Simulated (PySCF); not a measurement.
# C2H4ClGa: NMR shifts at several levels of theory

How much do the NMR shifts of C2H4ClGa (`C=[CH][GaH][Cl]`) depend on the level of theory, and what does each level cost?

Computed with PySCF 2.14.0, with density-fitted response routines of our own, on a single molecule in the gas phase. Atoms are numbered from 0 throughout.

## (1) The starting structure

8 atoms, charge 0, multiplicity 1; geometry from: GFN2-xTB. The atoms were then displaced at random by about 0.01 Å, so the start is not that level's minimum.

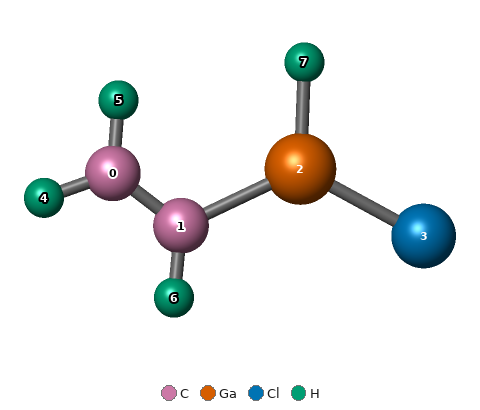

As it starts; carbon pink, gallium orange, chlorine blue, hydrogen teal, atoms numbered; sticks join atoms by distance.

## (2) Optimising the geometry at PBE0-D3(BJ)/def2-SVP

What the job is given:

```
{"job": {"xc": "PBE0", "basis": "def2-SVP", "d3": "d3bj", "grid": 1, "shake": 0.01, "kind": "geom"}, "charge": 0, "multiplicity": 1}
C     -1.387660     0.207570     0.300660
C     -0.483160    -0.479340    -0.333130
Ga     1.430640     0.055700    -0.091080
Cl     3.123180    -0.884130    -0.957210
H     -2.469170     0.014090     0.211610
H     -1.138370     1.078820     0.921960
H     -0.748280    -1.320830    -0.960520
H      1.727950     1.308980     0.855240
```

Run with:

```bash
OMP_NUM_THREADS=1 python probes_run.py task.json out
```

The driver reads the jobs from task.json and runs them one after another.

Log:

```text
step   0  E = -2462.74523978  max force = 0.055058
step   1  E = -2462.74993783  max force = 0.007056
step   2  E = -2462.75000260  max force = 0.004474
step   3  E = -2462.75028024  max force = 0.000918
step   4  E = -2462.75029196  max force = 0.000557
step   5  E = -2462.75030157  max force = 0.000962
step   6  E = -2462.75031877  max force = 0.000585
step   7  E = -2462.75032679  max force = 0.000439
optimisation converged
```

It took 25 s on 1 thread of Arm Neoverse V2, shared host; peak memory 0.41 GiB.

Relaxation path:

```csv
step,energy from step 0 (eV),largest force component (eV/Å)
0,0.0000,2.8312
1,-0.1278,0.3628
2,-0.1296,0.2301
3,-0.1372,0.0472
4,-0.1375,0.0286
5,-0.1377,0.0495
6,-0.1382,0.0301
7,-0.1384,0.0226
```

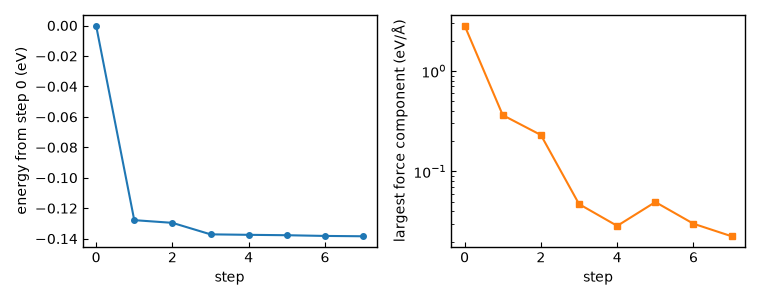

Energy and force, step by step.

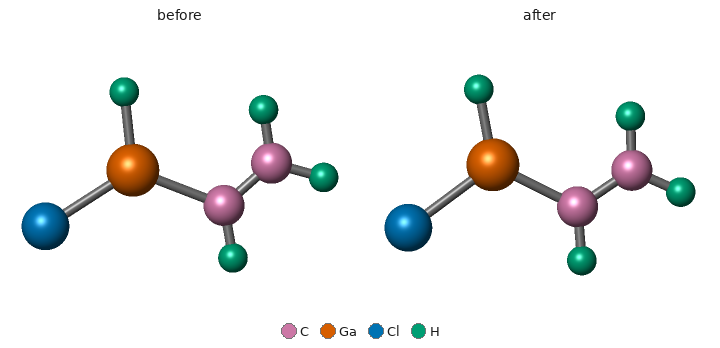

Before and after, at one scale.

Distances of close pairs at the start and the end, largest changes first:

```
   bond  before (Å)  after (Å)  change (Å)
 C1–Ga2       2.002      1.938      -0.064
  C0–C1       1.301      1.340      +0.040
 Ga2–H7       1.598      1.560      -0.039
Ga2–Cl3       2.121      2.158      +0.037
  C1–H6       1.083      1.097      +0.014
  C0–H4       1.102      1.097      -0.005
  C0–H5       1.099      1.097      -0.002
```

The next job starts from the end point, and lists it.

```csv
at the end point,value
point group (found at 0.08 Å tolerance),Cs
"rotational constants (GHz, main isotopes)","13.696, 1.812, 1.600"
dipole moment (D),2.65
```

## (3) Nuclear shieldings: HF/pcSseg-2

What the job is given:

```
{"job": {"kind": "nmr", "xc": "HF", "basis": "pcSseg-2", "pop": false}, "charge": 0, "multiplicity": 1}
C     -1.440394     0.139827     0.266452
C     -0.389233    -0.456699    -0.312784
Ga     1.403652     0.207119     0.003814
Cl     3.031132    -0.801016    -0.992976
H     -2.470903    -0.202677     0.109825
H     -1.326324     1.006253     0.929649
H     -0.561133    -1.319332    -0.967693
H      1.808731     1.408489     0.912238
```

Method: GIAO HF/pcSseg-2 NMR shielding, non-relativistic, gas phase.

Log:

```text
final grid: 68944 points
cycle   1  E = -2460.8381655272  dE = -3.127e-01  |g| = 6.604e-01  |ddm| = 1.957e+00
cycle   2  E = -2460.8892953438  dE = -5.113e-02  |g| = 5.076e-01  |ddm| = 5.966e-01
cycle   3  E = -2460.9073493603  dE = -1.805e-02  |g| = 6.816e-02  |ddm| = 1.666e-01
cycle   4  E = -2460.9086450756  dE = -1.296e-03  |g| = 2.061e-02  |ddm| = 8.739e-02
cycle   5  E = -2460.9087716380  dE = -1.266e-04  |g| = 4.172e-03  |ddm| = 2.415e-02
cycle   6  E = -2460.9087818777  dE = -1.024e-05  |g| = 1.091e-03  |ddm| = 7.422e-03
cycle   7  E = -2460.9087829094  dE = -1.032e-06  |g| = 3.520e-04  |ddm| = 2.286e-03
cycle   8  E = -2460.9087830220  dE = -1.126e-07  |g| = 1.258e-04  |ddm| = 7.765e-04
cycle   9  E = -2460.9087830313  dE = -9.325e-09  |g| = 2.630e-05  |ddm| = 2.528e-04
cycle  10  E = -2460.9087830319  dE = -5.530e-10  |g| = 9.132e-06  |ddm| = 6.905e-05
converged SCF energy = -2460.9087830319

GIAO shielding tensors (ppm)
atom      isotropic    diamagn.    paramagn.     s11        s22        s33       span
  0 C       35.761     249.492    -213.731   -114.731     53.451    168.563    283.295
  1 C       41.912     248.668    -206.756    -89.810     33.034    182.512    272.323
  2 Ga    1496.951    2638.924   -1141.973   1410.499   1416.595   1663.759    253.261
  3 Cl     968.463    1148.509    -180.046    786.957   1014.292   1104.141    317.184
  4 H       24.818      29.057      -4.239     21.384     23.801     29.268      7.883
  5 H       25.220      31.109      -5.888     20.825     23.890     30.946     10.120
  6 H       25.024      30.251      -5.228     22.398     23.784     28.890      6.492
  7 H       26.535      28.416      -1.881     20.347     21.724     37.535     17.188
```

Run time: 12 s. Hardware: 1 thread of Arm Neoverse V2, shared host; peak memory 0.94 GiB.

Shifts follow as δ = σ(reference) − σ, with reference shieldings (ppm) from runs at the same level and on the same kind of geometry: ¹H TMS 31.68, ¹³C TMS 191.5, ⁷¹Ga GaH4- 1831, ³⁵Cl HCl 945. The references are single molecules in the gas phase. Shifts against hydride references such as AlH4− lie on their own scale.

| atoms | environment | σ (ppm) | δ (ppm) |
| --- | --- | --- | --- |
| C0 | terminal =CH2 carbon | 35.8 | 155.7 |
| C1 | alkene CH | 41.9 | 149.6 |
| H4 | hydrogen on a terminal =CH2 carbon | 24.82 | 6.86 |
| H6 | hydrogen on an alkene CH | 25.02 | 6.66 |
| H5 | hydrogen on a terminal =CH2 carbon | 25.22 | 6.46 |
| H7 | hydrogen on a Ga bonded to C, Cl | 26.54 | 5.15 |
| Ga2 | Ga bonded to C, Cl, H | 1497 | 334 |
| Cl3 | chlorine bonded to Ga | 968 | -24 |

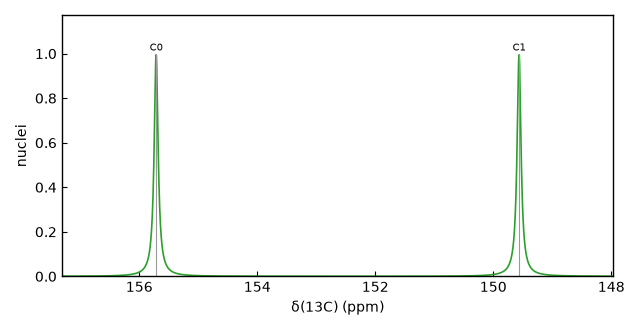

¹³C lines at the computed shifts, without couplings. Lines are broadened to a width of 0.08 ppm (Lorentzian).

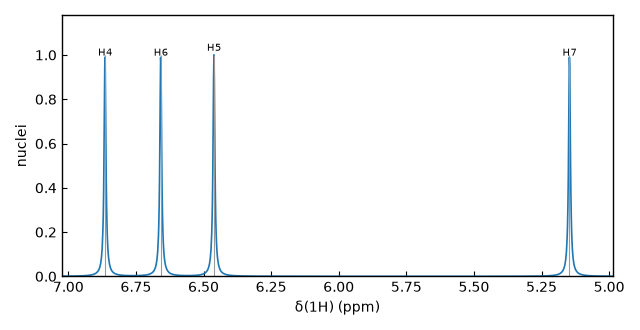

¹H lines at the computed shifts, without couplings. Lines are broadened to a width of 0.01 ppm (Lorentzian).

## (4) Shielding tensors: LDA/pcSseg-2

The job, as its differences from that of step 3:

```diff
@@ -1,2 +1,2 @@
-{"job": {"kind": "nmr", "xc": "HF", "basis": "pcSseg-2", "pop": false}, "charge": 0, "multiplicity": 1}
+{"job": {"kind": "nmr", "xc": "LDA", "basis": "pcSseg-2", "pop": false}, "charge": 0, "multiplicity": 1}
 C     -1.440394     0.139827     0.266452
```

Method: GIAO LDA/pcSseg-2 NMR shielding, non-relativistic, gas phase.

Log:

```text
coarse grid: 33984 points
cycle   1  E = -2458.3630088104  dE = -3.184e-01  |g| = 1.660e+00  |ddm| = 2.212e+00
cycle   2  E = -2457.7597520845  dE =  6.033e-01  |g| = 2.855e+00  |ddm| = 1.602e+00
cycle   3  E = -2458.5531336549  dE = -7.934e-01  |g| = 2.371e-01  |ddm| = 1.314e+00
cycle   4  E = -2458.5601402313  dE = -7.007e-03  |g| = 1.738e-01  |ddm| = 3.785e-01
cycle   5  E = -2458.5674885451  dE = -7.348e-03  |g| = 7.619e-02  |ddm| = 1.490e-01
cycle   6  E = -2458.5690249566  dE = -1.536e-03  |g| = 1.262e-02  |ddm| = 5.486e-02
cycle   7  E = -2458.5690611066  dE = -3.615e-05  |g| = 4.544e-03  |ddm| = 1.295e-02
cycle   8  E = -2458.5690656635  dE = -4.557e-06  |g| = 9.972e-04  |ddm| = 4.626e-03
final grid: 68944 points
cycle   9  E = -2458.5690469056  dE =  3.903e-07  |g| = 1.757e-03  |ddm| = 2.518e-03
cycle  10  E = -2458.5690447983  dE =  2.107e-06  |g| = 3.533e-03  |ddm| = 3.681e-03
cycle  11  E = -2458.5690475481  dE = -2.750e-06  |g| = 4.570e-04  |ddm| = 2.505e-03
cycle  12  E = -2458.5690475992  dE = -5.112e-08  |g| = 1.181e-04  |ddm| = 3.348e-04
cycle  13  E = -2458.5690476034  dE = -4.157e-09  |g| = 1.289e-05  |ddm| = 8.390e-05
cycle  14  E = -2458.5690476034  dE = -4.184e-11  |g| = 5.660e-06  |ddm| = 1.705e-05
converged SCF energy = -2458.5690476034

GIAO shielding tensors (ppm)
atom      isotropic    diamagn.    paramagn.     s11        s22        s33       span
  0 C       20.643     251.721    -231.078   -105.049     10.428    156.552    261.601
  1 C       13.569     249.544    -235.975   -101.349    -11.903    153.960    255.309
  2 Ga    1114.223    2639.508   -1525.285   1015.038   1129.587   1198.043    183.005
  3 Cl     748.651    1147.885    -399.235    427.546    839.415    978.991    551.445
  4 H       23.661      28.920      -5.259     21.030     23.310     26.644      5.614
  5 H       24.150      30.419      -6.268     20.109     23.433     28.908      8.799
  6 H       23.565      29.550      -5.985     19.754     23.123     27.819      8.065
  7 H       24.070      26.840      -2.770     18.574     18.801     34.834     16.260
```

Run time: 21 s. Hardware: 1 thread of Arm Neoverse V2, shared host; peak memory 0.83 GiB.

This run: δ C1 166.7, C0 159.6, Ga2 547, Cl3 194, H6 7.21, H4 7.11 ppm.

## (5) NMR shieldings: PBE/pcSseg-2

The job, as its differences from that of step 4:

```diff
@@ -1,2 +1,2 @@
-{"job": {"kind": "nmr", "xc": "LDA", "basis": "pcSseg-2", "pop": false}, "charge": 0, "multiplicity": 1}
+{"job": {"kind": "nmr", "xc": "PBE", "basis": "pcSseg-2", "pop": false}, "charge": 0, "multiplicity": 1}
 C     -1.440394     0.139827     0.266452
```

Level: GIAO PBE/pcSseg-2 NMR shielding, non-relativistic, gas phase.

Log:

```text
coarse grid: 33984 points
cycle   1  E = -2463.0170313971  dE = -3.139e-01  |g| = 1.553e+00  |ddm| = 2.104e+00
cycle   2  E = -2462.4832481558  dE =  5.338e-01  |g| = 2.668e+00  |ddm| = 1.572e+00
cycle   3  E = -2463.1974996966  dE = -7.143e-01  |g| = 2.010e-01  |ddm| = 1.242e+00
cycle   4  E = -2463.2013860082  dE = -3.886e-03  |g| = 1.610e-01  |ddm| = 3.316e-01
cycle   5  E = -2463.2078517398  dE = -6.466e-03  |g| = 6.600e-02  |ddm| = 1.340e-01
cycle   6  E = -2463.2090353792  dE = -1.184e-03  |g| = 9.994e-03  |ddm| = 4.946e-02
cycle   7  E = -2463.2090579073  dE = -2.253e-05  |g| = 3.374e-03  |ddm| = 1.025e-02
cycle   8  E = -2463.2090603940  dE = -2.487e-06  |g| = 6.728e-04  |ddm| = 3.503e-03
final grid: 68944 points
cycle   9  E = -2463.2090497712  dE =  9.029e-08  |g| = 1.087e-03  |ddm| = 2.312e-03
cycle  10  E = -2463.2090489839  dE =  7.873e-07  |g| = 2.159e-03  |ddm| = 2.316e-03
cycle  11  E = -2463.2090500120  dE = -1.028e-06  |g| = 3.505e-04  |ddm| = 1.539e-03
cycle  12  E = -2463.2090500435  dE = -3.150e-08  |g| = 8.021e-05  |ddm| = 2.649e-04
cycle  13  E = -2463.2090500454  dE = -1.875e-09  |g| = 1.080e-05  |ddm| = 5.924e-05
cycle  14  E = -2463.2090500454  dE = -1.410e-11  |g| = 3.728e-06  |ddm| = 1.105e-05
converged SCF energy = -2463.2090500454

GIAO shielding tensors (ppm)
atom      isotropic    diamagn.    paramagn.     s11        s22        s33       span
  0 C       26.465     251.802    -225.337    -97.350     22.727    154.019    251.369
  1 C       21.409     249.467    -228.058    -91.444      1.118    154.554    245.997
  2 Ga    1198.869    2639.603   -1440.735   1125.048   1182.037   1289.521    164.473
  3 Cl     791.676    1148.190    -356.513    504.637    881.273    989.119    484.482
  4 H       24.202      29.100      -4.898     21.476     23.797     27.332      5.856
  5 H       24.694      30.981      -6.287     20.687     23.939     29.457      8.770
  6 H       24.160      29.880      -5.719     20.527     23.740     28.213      7.686
  7 H       24.893      27.696      -2.803     19.339     19.656     35.685     16.346
```

Wall time 25 s (1 thread of Arm Neoverse V2, shared host); peak memory 0.91 GiB.

In short: δ C1 158.0, C0 152.9, Ga2 478, Cl3 142, H6 7.02, H4 6.98 ppm.

## (6) NMR shieldings: BLYP/pcSseg-2

The job, as its differences from that of step 5:

```diff
@@ -1,2 +1,2 @@
-{"job": {"kind": "nmr", "xc": "PBE", "basis": "pcSseg-2", "pop": false}, "charge": 0, "multiplicity": 1}
+{"job": {"kind": "nmr", "xc": "BLYP", "basis": "pcSseg-2", "pop": false}, "charge": 0, "multiplicity": 1}
 C     -1.440394     0.139827     0.266452
```

Level: GIAO BLYP/pcSseg-2 NMR shielding, non-relativistic, gas phase.

Log:

```text
coarse grid: 33984 points
cycle   1  E = -2463.6286455857  dE = -2.970e-01  |g| = 1.591e+00  |ddm| = 2.088e+00
cycle   2  E = -2463.0058286784  dE =  6.228e-01  |g| = 2.792e+00  |ddm| = 1.672e+00
cycle   3  E = -2463.8202818405  dE = -8.145e-01  |g| = 2.193e-01  |ddm| = 1.343e+00
cycle   4  E = -2463.8260347847  dE = -5.753e-03  |g| = 1.761e-01  |ddm| = 3.675e-01
cycle   5  E = -2463.8336618682  dE = -7.627e-03  |g| = 7.428e-02  |ddm| = 1.440e-01
cycle   6  E = -2463.8351576727  dE = -1.496e-03  |g| = 1.166e-02  |ddm| = 5.597e-02
cycle   7  E = -2463.8351880824  dE = -3.041e-05  |g| = 3.569e-03  |ddm| = 1.183e-02
cycle   8  E = -2463.8351908353  dE = -2.753e-06  |g| = 6.562e-04  |ddm| = 3.594e-03
final grid: 68944 points
cycle   9  E = -2463.8351740361  dE =  4.407e-08  |g| = 9.801e-04  |ddm| = 2.124e-03
cycle  10  E = -2463.8351731915  dE =  8.446e-07  |g| = 2.106e-03  |ddm| = 1.976e-03
cycle  11  E = -2463.8351742178  dE = -1.026e-06  |g| = 4.119e-04  |ddm| = 1.362e-03
cycle  12  E = -2463.8351742622  dE = -4.441e-08  |g| = 7.091e-05  |ddm| = 3.383e-04
cycle  13  E = -2463.8351742634  dE = -1.212e-09  |g| = 1.325e-05  |ddm| = 5.517e-05
cycle  14  E = -2463.8351742635  dE = -3.729e-11  |g| = 3.454e-06  |ddm| = 1.365e-05
converged SCF energy = -2463.8351742635

GIAO shielding tensors (ppm)
atom      isotropic    diamagn.    paramagn.     s11        s22        s33       span
  0 C       23.705     250.508    -226.803   -100.417     22.320    149.213    249.629
  1 C       15.713     249.030    -233.317    -98.530     -2.636    148.306    246.837
  2 Ga    1178.137    2639.093   -1460.956   1102.039   1171.438   1260.935    158.897
  3 Cl     771.273    1148.604    -377.331    472.103    868.396    973.320    501.217
  4 H       24.507      29.555      -5.048     21.826     24.055     27.641      5.814
  5 H       25.011      31.185      -6.173     21.071     24.238     29.725      8.653
  6 H       24.453      30.344      -5.891     20.718     24.118     28.524      7.805
  7 H       25.079      27.711      -2.633     19.548     19.844     35.844     16.296
```

Run time: 25 s. Hardware: 1 thread of Arm Neoverse V2, shared host; peak memory 0.91 GiB.

This run: δ C1 159.3, C0 151.3, Ga2 482, Cl3 149, H6 6.92, H4 6.87 ppm.

## (7) NMR shieldings: BP86/pcSseg-2

The job, as its differences from that of step 6:

```diff
@@ -1,2 +1,2 @@
-{"job": {"kind": "nmr", "xc": "BLYP", "basis": "pcSseg-2", "pop": false}, "charge": 0, "multiplicity": 1}
+{"job": {"kind": "nmr", "xc": "BP86", "basis": "pcSseg-2", "pop": false}, "charge": 0, "multiplicity": 1}
 C     -1.440394     0.139827     0.266452
```

Method: GIAO BP86/pcSseg-2 NMR shielding, non-relativistic, gas phase.

Log:

```text
coarse grid: 33984 points
cycle   1  E = -2463.9172506018  dE = -3.103e-01  |g| = 1.549e+00  |ddm| = 2.088e+00
cycle   2  E = -2463.3822974862  dE =  5.350e-01  |g| = 2.672e+00  |ddm| = 1.568e+00
cycle   3  E = -2464.0960958074  dE = -7.138e-01  |g| = 2.022e-01  |ddm| = 1.246e+00
cycle   4  E = -2464.1001266335  dE = -4.031e-03  |g| = 1.618e-01  |ddm| = 3.329e-01
cycle   5  E = -2464.1066892203  dE = -6.563e-03  |g| = 6.547e-02  |ddm| = 1.355e-01
cycle   6  E = -2464.1078556122  dE = -1.166e-03  |g| = 1.017e-02  |ddm| = 4.971e-02
cycle   7  E = -2464.1078789957  dE = -2.338e-05  |g| = 3.551e-03  |ddm| = 1.043e-02
cycle   8  E = -2464.1078815999  dE = -2.604e-06  |g| = 8.103e-04  |ddm| = 3.567e-03
final grid: 68944 points
cycle   9  E = -2464.1078624015  dE =  2.436e-07  |g| = 1.367e-03  |ddm| = 2.243e-03
cycle  10  E = -2464.1078611921  dE =  1.209e-06  |g| = 2.627e-03  |ddm| = 2.901e-03
cycle  11  E = -2464.1078628127  dE = -1.621e-06  |g| = 3.379e-04  |ddm| = 1.937e-03
cycle  12  E = -2464.1078628854  dE = -7.267e-08  |g| = 8.569e-05  |ddm| = 2.515e-04
cycle  13  E = -2464.1078628876  dE = -2.229e-09  |g| = 1.093e-05  |ddm| = 6.326e-05
cycle  14  E = -2464.1078628876  dE = -2.956e-11  |g| = 4.492e-06  |ddm| = 1.187e-05
converged SCF energy = -2464.1078628876

GIAO shielding tensors (ppm)
atom      isotropic    diamagn.    paramagn.     s11        s22        s33       span
  0 C       26.753     251.839    -225.086    -96.621     23.347    153.532    250.153
  1 C       21.659     249.600    -227.941    -90.504      1.537    153.946    244.450
  2 Ga    1183.729    2639.804   -1456.075   1104.941   1175.499   1270.748    165.807
  3 Cl     785.107    1148.300    -363.193    492.071    876.085    987.165    495.094
  4 H       24.280      29.183      -4.903     21.570     23.876     27.394      5.824
  5 H       24.764      30.959      -6.194     20.779     23.987     29.527      8.748
  6 H       24.242      29.973      -5.732     20.656     23.794     28.276      7.620
  7 H       24.864      27.637      -2.773     19.332     19.622     35.639     16.307
```

Run time: 25 s. Hardware: 1 thread of Arm Neoverse V2, shared host; peak memory 0.91 GiB.

This run: δ C1 157.5, C0 152.4, Ga2 481, Cl3 145, H6 6.99, H4 6.95 ppm.

## (8) Shielding tensors: OPBE/pcSseg-2

The job, as its differences from that of step 7:

```diff
@@ -1,2 +1,2 @@
-{"job": {"kind": "nmr", "xc": "BP86", "basis": "pcSseg-2", "pop": false}, "charge": 0, "multiplicity": 1}
+{"job": {"kind": "nmr", "xc": "OPBE", "basis": "pcSseg-2", "pop": false}, "charge": 0, "multiplicity": 1}
 C     -1.440394     0.139827     0.266452
```

Level: GIAO OPBE/pcSseg-2 NMR shielding, non-relativistic, gas phase.

Log:

```text
coarse grid: 33984 points
cycle   1  E = -2464.1442899059  dE = -3.828e-01  |g| = 1.170e+00  |ddm| = 2.145e+00
cycle   2  E = -2463.8578986290  dE =  2.864e-01  |g| = 1.921e+00  |ddm| = 1.342e+00
cycle   3  E = -2464.2678393565  dE = -4.099e-01  |g| = 1.559e-01  |ddm| = 9.672e-01
cycle   4  E = -2464.2700142663  dE = -2.175e-03  |g| = 9.320e-02  |ddm| = 2.080e-01
cycle   5  E = -2464.2720427130  dE = -2.028e-03  |g| = 3.955e-02  |ddm| = 8.512e-02
cycle   6  E = -2464.2724753080  dE = -4.326e-04  |g| = 6.521e-03  |ddm| = 2.959e-02
cycle   7  E = -2464.2724844003  dE = -9.092e-06  |g| = 2.946e-03  |ddm| = 7.143e-03
final grid: 68944 points
cycle   8  E = -2464.2724888526  dE =  4.369e-06  |g| = 4.938e-03  |ddm| = 7.832e-03
cycle   9  E = -2464.2724723811  dE =  1.647e-05  |g| = 8.998e-03  |ddm| = 1.133e-02
cycle  10  E = -2464.2724953753  dE = -2.299e-05  |g| = 1.515e-03  |ddm| = 6.962e-03
cycle  11  E = -2464.2724960155  dE = -6.401e-07  |g| = 1.882e-04  |ddm| = 1.067e-03
cycle  12  E = -2464.2724960242  dE = -8.741e-09  |g| = 3.638e-05  |ddm| = 1.508e-04
cycle  13  E = -2464.2724960243  dE = -1.273e-10  |g| = 4.818e-06  |ddm| = 1.805e-05
converged SCF energy = -2464.2724960243

GIAO shielding tensors (ppm)
atom      isotropic    diamagn.    paramagn.     s11        s22        s33       span
  0 C       36.110     253.551    -217.441    -85.164     34.409    159.086    244.250
  1 C       35.626     249.237    -213.612    -73.602     17.492    162.988    236.590
  2 Ga    1285.511    2641.605   -1356.094   1224.991   1230.340   1401.202    176.212
  3 Cl     855.135    1148.585    -293.449    615.517    941.522   1008.367    392.850
  4 H       24.211      28.581      -4.370     21.360     23.820     27.452      6.091
  5 H       24.682      31.113      -6.431     20.687     23.915     29.442      8.755
  6 H       24.207      29.419      -5.212     20.876     23.679     28.067      7.191
  7 H       25.298      28.307      -3.009     19.609     20.155     36.129     16.521
```

It took 24 s on 1 thread of Arm Neoverse V2, shared host; peak memory 0.89 GiB.

In short: δ C1 148.8, C0 148.3, Ga2 410, Cl3 89, H6 6.99, H4 6.99 ppm.

## (9) Nuclear shieldings: KT2/pcSseg-2

The job, as its differences from that of step 8:

```diff
@@ -1,2 +1,2 @@
-{"job": {"kind": "nmr", "xc": "OPBE", "basis": "pcSseg-2", "pop": false}, "charge": 0, "multiplicity": 1}
+{"job": {"kind": "nmr", "xc": "KT2", "basis": "pcSseg-2", "pop": false}, "charge": 0, "multiplicity": 1}
 C     -1.440394     0.139827     0.266452
```

With the program's defaults for keys left out, this is: GIAO KT2/pcSseg-2 NMR shielding, non-relativistic, gas phase.

Log:

```text
coarse grid: 33984 points
cycle   1  E = -2476.6496738556  dE = -3.527e-01  |g| = 8.596e-01  |ddm| = 2.118e+00
cycle   2  E = -2476.3990597390  dE =  2.506e-01  |g| = 1.490e+00  |ddm| = 1.270e+00
cycle   3  E = -2476.7437880928  dE = -3.447e-01  |g| = 1.445e-01  |ddm| = 9.305e-01
cycle   4  E = -2476.7464103215  dE = -2.622e-03  |g| = 8.546e-02  |ddm| = 1.926e-01
cycle   5  E = -2476.7479984198  dE = -1.588e-03  |g| = 3.704e-02  |ddm| = 7.718e-02
cycle   6  E = -2476.7483853477  dE = -3.869e-04  |g| = 6.127e-03  |ddm| = 2.930e-02
cycle   7  E = -2476.7483950706  dE = -9.723e-06  |g| = 2.636e-03  |ddm| = 6.829e-03
final grid: 68944 points
cycle   8  E = -2476.7483659864  dE =  4.559e-06  |g| = 4.824e-03  |ddm| = 6.509e-03
cycle   9  E = -2476.7483474661  dE =  1.852e-05  |g| = 9.299e-03  |ddm| = 1.091e-02
cycle  10  E = -2476.7483722664  dE = -2.480e-05  |g| = 1.292e-03  |ddm| = 7.042e-03
cycle  11  E = -2476.7483727283  dE = -4.619e-07  |g| = 1.110e-04  |ddm| = 8.935e-04
cycle  12  E = -2476.7483727327  dE = -4.381e-09  |g| = 2.461e-05  |ddm| = 1.442e-04
cycle  13  E = -2476.7483727328  dE = -1.696e-10  |g| = 4.775e-06  |ddm| = 2.448e-05
converged SCF energy = -2476.7483727328

GIAO shielding tensors (ppm)
atom      isotropic    diamagn.    paramagn.     s11        s22        s33       span
  0 C       38.274     252.727    -214.453    -77.602     36.621    155.802    233.404
  1 C       34.150     250.443    -216.293    -70.726     16.252    156.925    227.651
  2 Ga    1259.246    2644.524   -1385.277   1185.227   1244.430   1348.082    162.855
  3 Cl     805.139    1149.981    -344.842    525.754    889.579   1000.086    474.332
  4 H       24.364      28.801      -4.437     21.825     23.711     27.557      5.733
  5 H       24.917      31.220      -6.304     21.243     23.896     29.610      8.367
  6 H       24.393      29.596      -5.203     21.438     23.709     28.032      6.594
  7 H       24.964      27.747      -2.783     19.401     19.796     35.696     16.295
```

It took 24 s on 1 thread of Arm Neoverse V2, shared host; peak memory 0.9 GiB.

In short: δ C1 148.1, C0 144.0, Ga2 460, Cl3 137, H4 6.81, H6 6.78 ppm.

[end of part 1 of 2]
